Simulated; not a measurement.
# Electron bands of F-CC-F chair 5 layers

F-CC-F chair 5 layers, a = 2.598 Å in the plane. The bands below were calculated with the PBE functional (a plane-wave cutoff of 420 eV and 24 × 24 × 1 k-points). Zero is the top of the valence band.

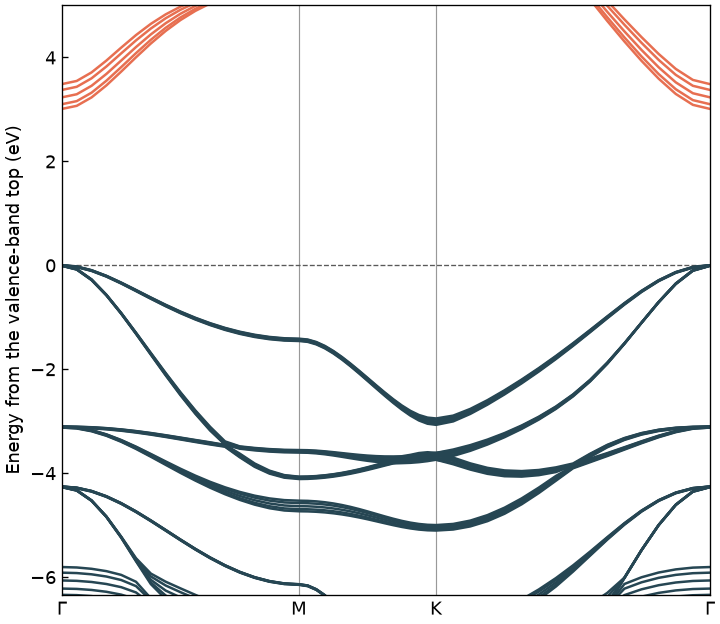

Both band edges lie at Γ on this path. The smallest gap on the path, 3.01 eV, is a vertical one to within 0.01 eV. PBE as a rule gives too small a gap, so the measured one is probably larger.

| point | highest filled (eV) | lowest empty (eV) | difference (eV) |
| --- | --- | --- | --- |
| Γ | 0.00 | 3.01 | 3.01 |
| M | −1.41 | 5.43 | 6.84 |
| K | −2.95 | 8.90 | 11.85 |

Some of these levels lie outside the frame of the plot.

Run time: 76 s on 4 threads of Arm Neoverse V1, shared host (SCF, bands and DOS, PBE-D3(BJ), CF, 20 atoms, k-mesh 24×24×1, cutoff 420 eV).
